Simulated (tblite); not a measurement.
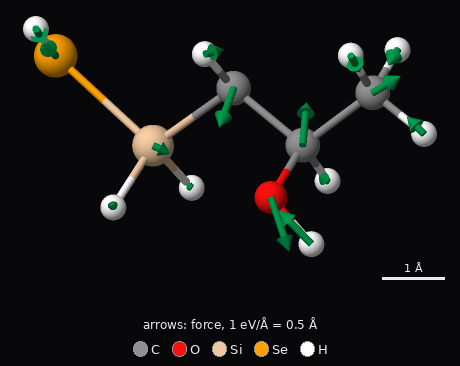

Starting geometry of C$_{3}$H$_{9}$OSeSi (multiplicity 2) with the computed forces as green arrows. A ball-and-stick model, seen at a tilt.

Computed with GFN2-xTB geometry optimisation, gas phase in tblite. 

Q: Is this structure relaxed? If not, where do the atoms go?

A: It isn't relaxed: the largest force vector, on the O atom, is 1.88 eV/Å. The final displacements have little in common with the starting forces (cosine between the two patterns 0.14). The atom that moves furthest after the best rigid fit is an H atom (1.83 Å). Largest moves by element: H 1.83 Å, O 1.19 Å, Si 0.56 Å, C 0.55 Å, Se 0.38 Å. Some distances before and after: O–Si 3.213 → 2.713 Å, H–Se 1.546 → 1.430 Å, C–C 1.533 → 1.472 Å, Se–Si 2.271 → 2.318 Å. Among the angles between lasting bonds that change: Si–C–H 110.1° → 126.3°, Se–Si–H 109.6° → 101.9°, C–C–H 111.1° → 117.7°. Among other motions, groups turn about C–O by about 30°. After 145 geometry steps the energy has fallen by 67.6 kJ/mol.

The GFN2-xTB geometry optimisation behind this (15 atoms in its input) took 0.79 s of wall time on one thread of Arm Neoverse V2, with a peak memory of 0.18 GiB. The host was shared with other jobs.
